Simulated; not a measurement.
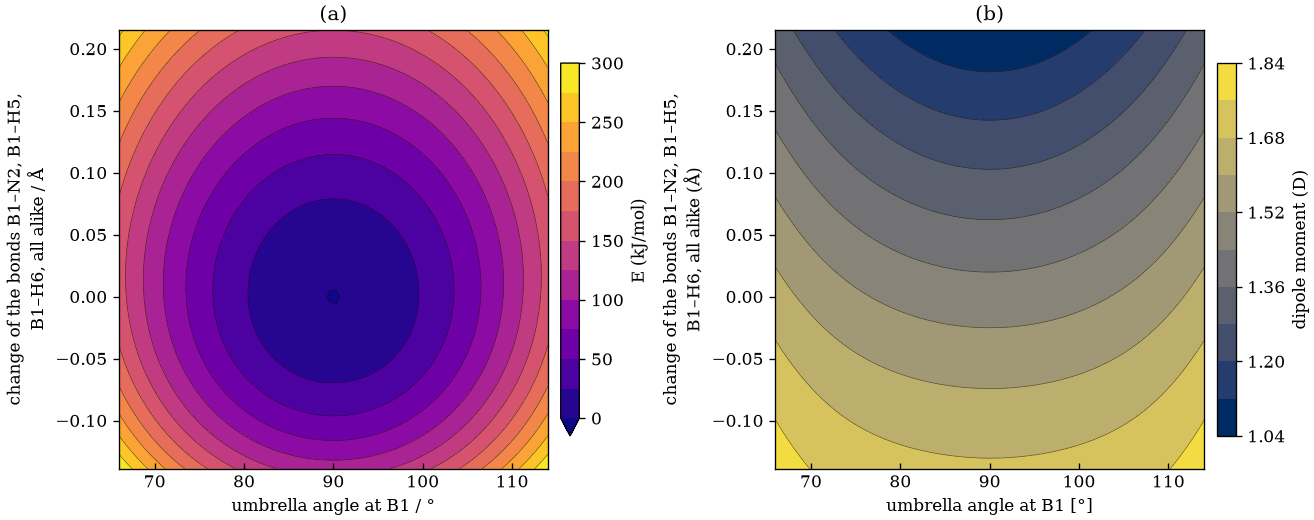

CH8BNSi, SMILES BN(C)[SiH3]. First axis: umbrella angle at B1 (between each of its bonds and their common axis; 90 is planar). Second axis: change of the bonds B1–N2, B1–H5, B1–H6, all alike. Nothing is relaxed (all other coordinates rigid). Grid: 9 × 9 points. Points are written as (first, second). Energies are in kJ/mol, from the lowest grid point. Theory: RKS BHLYP-D4/def2-SVP.

Panel (a) is the energy; panel (b) is the computed dipole moment, in D.

The picture shows filled contours. Between grid points the surface is interpolated.

> How does the dipole moment vary over the map, and what is it at the lowest grid point?

Leaving out the highest fifth of the energies, it runs from 1.05 D at (90°, 0.215 Å) to 1.71 D at (78°, −0.139 Å). At the lowest grid point, (90°, −0.006 Å), it is 1.49 D.

| second ↓, first → | 66 | 72 | 78 | 84 | 90 | 96 | 102 | 108 | 114 |
| --- | --- | --- | --- | --- | --- | --- | --- | --- | --- |
| 0.215 | 1.32 | 1.21 | 1.13 | 1.07 | 1.05 | 1.07 | 1.13 | 1.21 | 1.32 |
| 0.171 | 1.39 | 1.28 | 1.21 | 1.16 | 1.14 | 1.16 | 1.21 | 1.28 | 1.39 |
| 0.127 | 1.45 | 1.36 | 1.29 | 1.25 | 1.23 | 1.25 | 1.29 | 1.36 | 1.45 |
| 0.082 | 1.52 | 1.43 | 1.37 | 1.33 | 1.32 | 1.33 | 1.37 | 1.43 | 1.52 |
| 0.038 | 1.58 | 1.50 | 1.45 | 1.42 | 1.41 | 1.42 | 1.45 | 1.50 | 1.58 |
| −0.006 | 1.64 | 1.57 | 1.52 | 1.50 | 1.49 | 1.49 | 1.52 | 1.57 | 1.64 |
| −0.051 | 1.70 | 1.63 | 1.59 | 1.57 | 1.56 | 1.57 | 1.59 | 1.63 | 1.70 |
| −0.095 | 1.75 | 1.69 | 1.65 | 1.64 | 1.63 | 1.64 | 1.65 | 1.69 | 1.75 |
| −0.139 | 1.80 | 1.74 | 1.71 | 1.70 | 1.69 | 1.70 | 1.71 | 1.74 | 1.80 |

Time and hardware: the run behind this (12 atoms in its input) needed 9.5 min of wall time on one thread of Arm Neoverse V2. Launch command: `dft run input.yaml --threads 1 --pin off --max-ram 2560MiB --backend cpu --events-out ev --progress --plain --runs-dir out`. The host was shared, so the time is rough. The program was a development build.
